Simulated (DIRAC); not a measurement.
# GeH2 (SMILES [GeH2]) at MP2/STO-3G (Levy-Leblond, uncontracted yes, window high 105.7 Eh, window low -2.297 Eh)

Wanted: the energy of GeH2. 

The results are computed with DIRAC 26.1 (patched).

5 further runs of the same task are left out: 5 set aside as unsound or not needed.

## Step 1: The system as given

GeH2: 3 atoms, total charge 0, spin state singlet. SMILES: `[GeH2]`. The shape is that of a PBE0-D4/def2-TZVP, symmetrised optimisation.

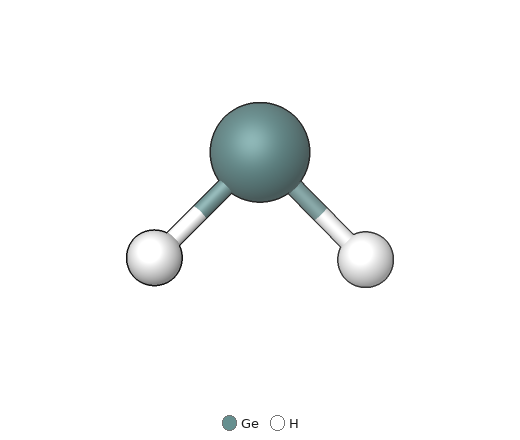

The structure, seen from a chosen angle (germanium teal, hydrogen white).

## Step 2: The energy at MP2/STO-3G (Levy-Leblond, uncontracted yes, window high 105.7 Eh, window low -2.297 Eh)

Input file GeH2.xyz:

```xyz
3

Ge     -0.02305515      0.01647581     -0.01065362
H       1.33098867      0.35084180      0.76209178
H       0.33054461     -1.53821733      0.00569127
```

Input file mp2.inp:

```
# DIRAC input
**DIRAC
.TITLE
 GeH2 Levy-Leblond MP2
.WAVE FUNCTION
**HAMILTONIAN
.LEVY-LEBLOND
**INTEGRALS
*READIN
.UNCONTRACT
**WAVE FUNCTION
.SCF
.RELCCSD
*SCF
.CLOSED SHELL
 34
**MOLTRA
.ACTIVE
energy -2.297 105.70 0.001
**RELCC
.ENERGY
*CCENER
.NOSD
.NOSDT
**MOLECULE
*BASIS
.DEFAULT
STO-3G
**END OF INPUT
```

Launch:

```sh
$ pam --inp=mp2.inp --mol=GeH2.xyz --noarch --mw=163 --aw=368
```

The program printed:

```text
*************************** Hamiltonian defined ***************************
[...]
 * Number of fermion irreps: 1
[...]
*** WARNING *** : 3 functions deleted due to numerical linear dependence.
[...]
It.    1    -1169.152505431      0.00D+00  0.00D+00  0.00D+00               0.00711700s   Atom. scrpot
[...]
It.   11    -2059.143275851      0.00D+00 -7.47D-08  7.35D-08   DIIS   9    0.01000000s   LL
[...]
* Convergence after   11 iterations.
[...]
                                   TOTAL ENERGY
                                   ------------
   Charge of molecule : 0
   Electronic energy                        :    -2080.6170001727842
   Other contributions to the total energy
   Nuclear repulsion energy                 :       21.4737243216751
[...]
   Total energy                             :    -2059.1432758511091
[...]
  * Closed shell, f = 1.0000
 -400.952811372495  ( 2)     -51.861017046448  ( 2)     -46.012946431665  ( 2)      -7.010806316160  ( 2)      -4.991122650187  ( 2)
   -1.297438600119  ( 2)      -1.282669596775  ( 2)      -0.647900755611  ( 2)      -0.308041013959  ( 2)
  * Virtual eigenvalues, f = 0.0000
    0.265212165091  ( 2)       0.749406953713  ( 2)       0.804749305752  ( 2)       0.996897990557  ( 2)       3.351447785895  ( 2)
[...]
  * Closed shell, f = 1.0000
  -46.015433218454  ( 2)      -5.000598931322  ( 2)      -1.291286551684  ( 2)
  * Virtual eigenvalues, f = 0.0000
    0.055183484771  ( 2)       0.837509835441  ( 2)       3.262176540212  ( 2)       5.240929946746  ( 2)      10.091669501794  ( 2)
   23.294492673663  ( 2)      32.477235980814  ( 2)      86.901560906082  ( 2)     305.588799477019  ( 2)
[...]
  * Closed shell, f = 1.0000
  -46.013658083556  ( 2)      -4.994399618749  ( 2)      -1.285349407118  ( 2)      -0.416385844850  ( 2)
  * Virtual eigenvalues, f = 0.0000
    0.218151894890  ( 2)       0.739689866325  ( 2)       1.005948811264  ( 2)       3.352764737610  ( 2)       5.159242388324  ( 2)
    5.724246976178  ( 2)      10.167813240824  ( 2)      23.323597156756  ( 2)      32.536464479163  ( 2)      86.950116745296  ( 2)
[...]
  * Closed shell, f = 1.0000
   -1.295113189664  ( 2)
  * Virtual eigenvalues, f = 0.0000
    5.236268425762  ( 2)      23.291452244271  ( 2)
[...]
* HOMO - LUMO gap:
    E(LUMO) :     0.05518348 au (symmetry B1 )
  - E(HOMO) :    -0.30804101 au (symmetry A1 )
  ------------------------------------------
    gap     :     0.36322450 au
[...]
* REACMO: Coefficients read from CHECKPOINT  - Total energy: -2059.14327585110914
[...]
 Total charge of the system :              0
[...]
 Total MP2 energy :                        -2059.348334425349094
 T1 diagnostic :                               0.000000007267740
[...]
@ SCF energy :                             -2059.143275851119597
@ MP2 correlation energy :                    -0.205058574229572
@ Total MP2 energy :                       -2059.348334425349094
[...]
```

It took 0.65 s on 1 thread of AMD EPYC 9R45 (Zen 5), shared host.

## Step 3: Results

Level: MP2/STO-3G (Levy-Leblond, uncontracted yes, window high 105.7 Eh, window low -2.297 Eh), 9 core orbitals frozen.

| quantity | value |
| --- | --- |
| total energy | -2059.34833 Eh |
| HOMO energy (Hartree–Fock orbitals) | -8.38 eV |
| LUMO energy (Hartree–Fock orbitals) | 1.50 eV |
| HOMO–LUMO gap (Hartree–Fock orbitals) | 9.88 eV |
| correlation energy (9 core orbitals frozen) | -205.1 mEh |
